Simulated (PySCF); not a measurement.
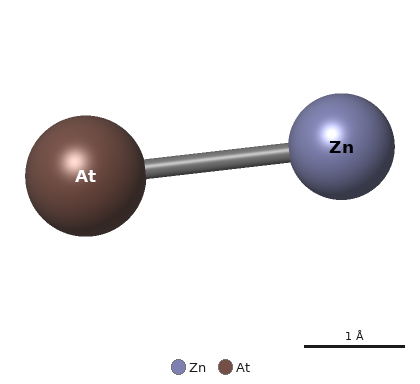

A diatomic species, drawn at its PBEsol/def2-SVP (UKS) bond length. The species is neutral and a spin doublet. Singly occupied orbitals: σ↑. Program: PySCF 2.14.0; Zn def2-SVP, At def2-SVP with ECP60; scalar-relativistic core potentials.

Give the equilibrium distance, the harmonic wavenumber and the dissociation energy to ground-configuration atoms with MP2/def2-SVP (UHF); PBE0/def2-SVP (UKS); PBEsol/def2-SVP (UKS); r2SCAN/def2-SVP (UKS).

The species is ZnAt.

```tsv
level	r_e (Å)	ω_e (cm⁻¹)	D_e (eV)
MP2/def2-SVP (UHF)	2.604	205	1.33
PBE0/def2-SVP (UKS)	2.611	191	1.39
PBEsol/def2-SVP (UKS)	2.591	193	1.60
r2SCAN/def2-SVP (UKS)	2.593	196	1.57
```
